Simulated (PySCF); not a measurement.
# C$_{5}$H$_{16}$NPSi: what the fields show

Input file:

```
{"job": {"kind": "nmr", "xc": "PBE0", "basis": "pcSseg-1"}, "charge": 0, "multiplicity": 1}
C      0.768617    -1.657616     0.139297
N      0.436310    -0.247794     0.156138
Si     1.618421     0.951671    -0.172577
P      3.585499    -0.073401    -0.493719
C     -0.993186     0.067344     0.130460
C     -1.777233    -0.873704     1.054544
C     -1.530692    -0.052240    -1.301669
C     -1.221898     1.495282     0.624196
H      0.551751    -2.124336     1.103306
H      1.834526    -1.775906    -0.057169
H      0.224608    -2.194204    -0.641918
H      1.400406     1.722438    -1.412792
H      1.717080     1.906518     0.944701
H      4.287365     1.111479    -0.547293
H      3.866752    -0.243340     0.846455
H     -1.350694    -0.859652     2.054481
H     -1.778437    -1.894420     0.683738
H     -2.809983    -0.539983     1.118816
H     -1.394050    -1.059958    -1.685432
H     -2.591564     0.182960    -1.328741
H     -1.000668     0.638859    -1.951616
H     -0.806838     1.620051     1.619588
H     -0.759060     2.218188    -0.038752
H     -2.288768     1.701527     0.663909
```

Command:

```sh
OMP_NUM_THREADS=1 python probes_run.py task.json out
```

Geometry: GFN2-xTB.

Method: PBE0/pcSseg-1, SCF density, gas phase, non-relativistic in PySCF 2.14.0.

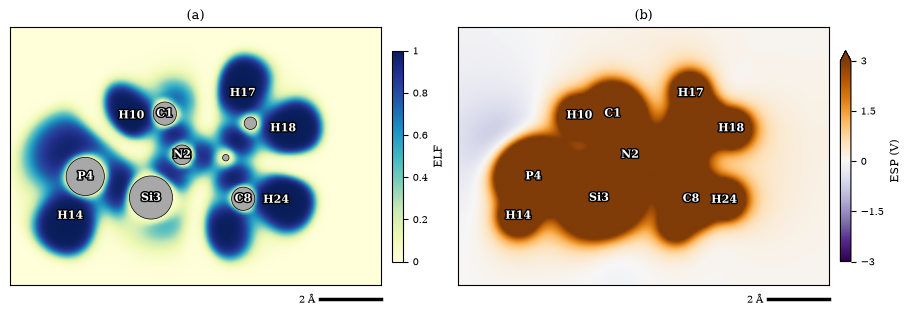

Figure 1. (a) electron localisation function; (b) molecular electrostatic potential on the plane of atoms C1, N2 and Si3. Grey discs cover the atomic cores in the ELF map.

What do the fields say about this system?

The section cuts through C, N, Si, P and H sites.
C–N (1.45 Å): the ELF peaks at about 0.90 between the atoms (localised, covalent bonding).
Si–N (1.72 Å): the ELF peaks at about 0.90 between the atoms; a shared but strongly polarised pair.
Si–P (2.24 Å): the ELF peaks at about 0.95 between the atoms: a covalent bond.
C–H (1.09 Å): the ELF climbs to about 1 towards the hydrogen, as it does in any bond to H; a covalent bond by its length.
P–H (1.38 Å): the ELF climbs to about 1 towards the hydrogen.
The ELF also peaks beside P4, away from the bonds: lone-pair regions.
In this plane, outside the dense part of the molecule, the potential is most negative (−0.7 V) near P4.

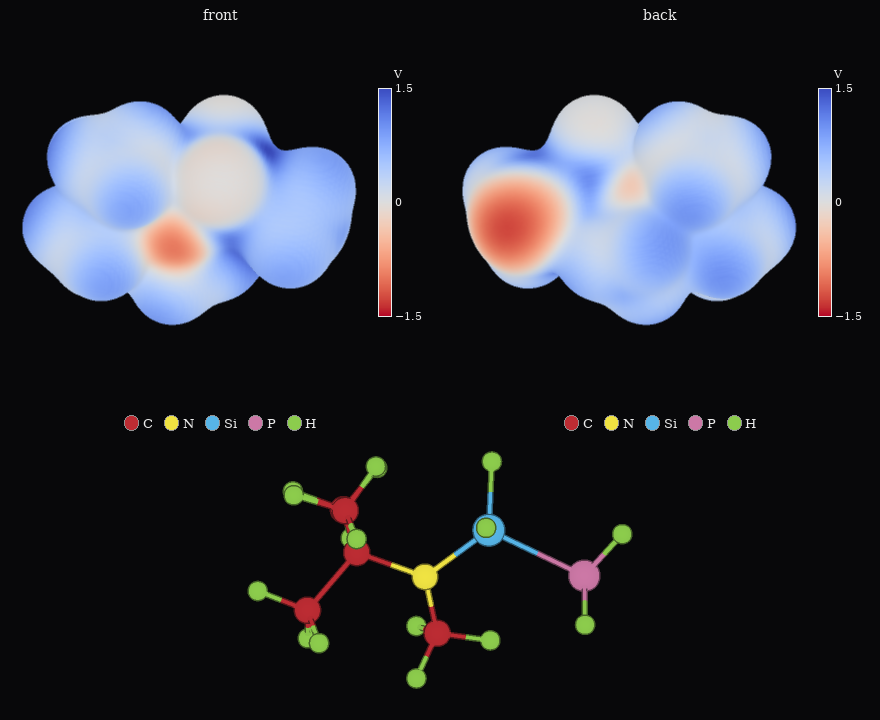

Figure 2. The molecular electrostatic potential painted on the density surface at 0.004 e/bohr³, seen from the front and from behind; the colour scale runs from red (negative) to blue (positive). The bare structure is drawn below in the same view.

Describe the electrostatic potential map.

The most negative region (about −1.2 V, or −28 kcal/mol for a unit charge) lies over P4, the most positive (about +1.3 V, or +30 kcal/mol for a unit charge) over Si3.

What dipole moment does the calculation give?

Its dipole moment is 1.62 D.

Time and hardware: the PBE0/pcSseg-1 NMR shielding run behind this (24 atoms in its input) took 64 s (wall time) on one thread of Arm Neoverse V2, with a peak memory of 1.1 GiB. The host was shared with other jobs.
